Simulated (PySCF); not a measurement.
C₅H₈BNO₂

```xyz
17

N     3.4310   -1.3790   -0.1119
C     2.7227   -0.4765    0.0380
C     1.7918    0.6257    0.2267
C     0.3632    0.1482    0.4912
C    -0.2317   -0.6525   -0.6549
C    -1.7007   -0.9110   -0.3866
O    -2.3905    0.2883   -0.1007
B    -1.7344    1.3398    0.4453
O    -0.4038    1.3048    0.7489
H     2.1231    1.2446    1.0748
H     1.8005    1.2700   -0.6675
H     0.3712   -0.4768    1.4035
H     0.3119   -1.6010   -0.7842
H    -0.1203   -0.0799   -1.5923
H    -2.1844   -1.3781   -1.2576
H    -1.8218   -1.6047    0.4643
H    -2.3427    2.3532    0.6731
```

Geometry: PBE0-D3(BJ)/def2-SVP.

The calculation used CAM-B3LYP/def2-SVPD, SCF density, gas phase (PySCF 2.14.0).

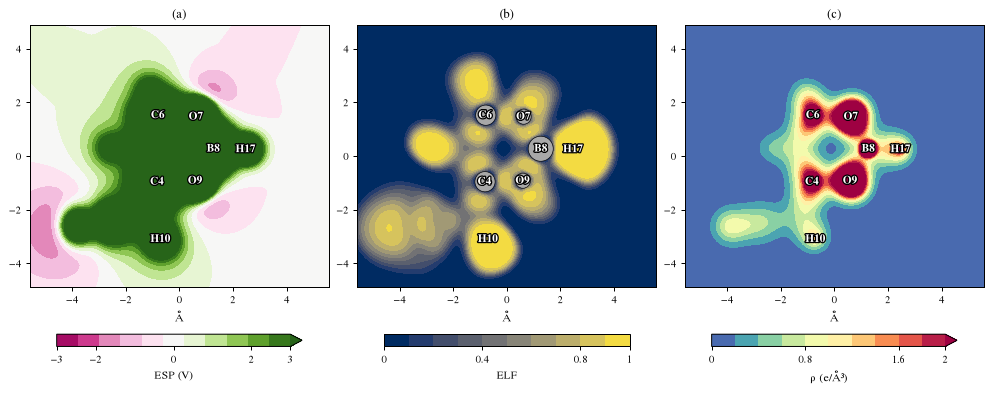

Figure 1. (a) electrostatic potential; (b) electron localisation function; (c) total electron density on the plane of atoms C6, O7 and B8. Grey discs cover the atomic cores in the ELF map.

Q: What does the map show?

A: The plane passes through C, O, B and H nuclei. B–O (1.35 Å): the density is about 2.1 e/Å³ at the midpoint; the ELF peaks at about 0.90 between the atoms (a short, strongly polar bond). C–O (1.41 Å): the density is about 2.1 e/Å³ at the midpoint, with its minimum of 1.7 e/Å³ about 0.5 Å from C; the ELF peaks at about 0.90 between the atoms: a shared but strongly polarised pair. B–H (1.20 Å): the density is about 1.2 e/Å³ at the midpoint; the ELF climbs to about 1 towards the hydrogen, as it does in any bond to H (a covalent bond by its length). The ELF also peaks beside N1, O9 and O7, away from the bonds: lone-pair regions. In this plane, outside the dense part of the molecule, the potential is most negative (−1.8 V) near N1, which lies off the plane.

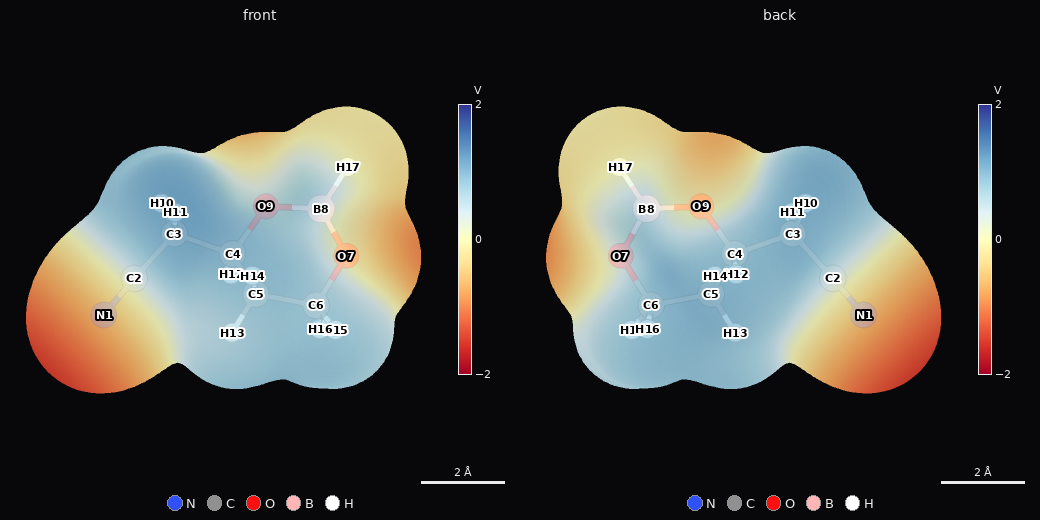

Figure 2. The electrostatic potential painted on the density surface at 0.001 e/bohr³, seen from the front and from behind; red is negative and blue positive.

Q: Which sites attract a positive test charge, and which a negative one?

A: A positive charge is drawn to the negative regions and a negative charge to the positive ones. The most negative region (about −1.5 V, or −35 kcal/mol for a unit charge) lies over N1, the most positive (about +1.2 V, or +28 kcal/mol for a unit charge) over H11. N1 is a likely acceptor of a hydrogen bond.

Q: How polar is the molecule by this calculation?

A: Its dipole moment is 1.34 D.

Run time: the TDDFT CAM-B3LYP/def2-SVPD run behind this (17 atoms in its input) took 6.6 min on one thread of Arm Neoverse V1, with a peak memory of 1.5 GiB. The host was shared with other jobs, which can slow a run.
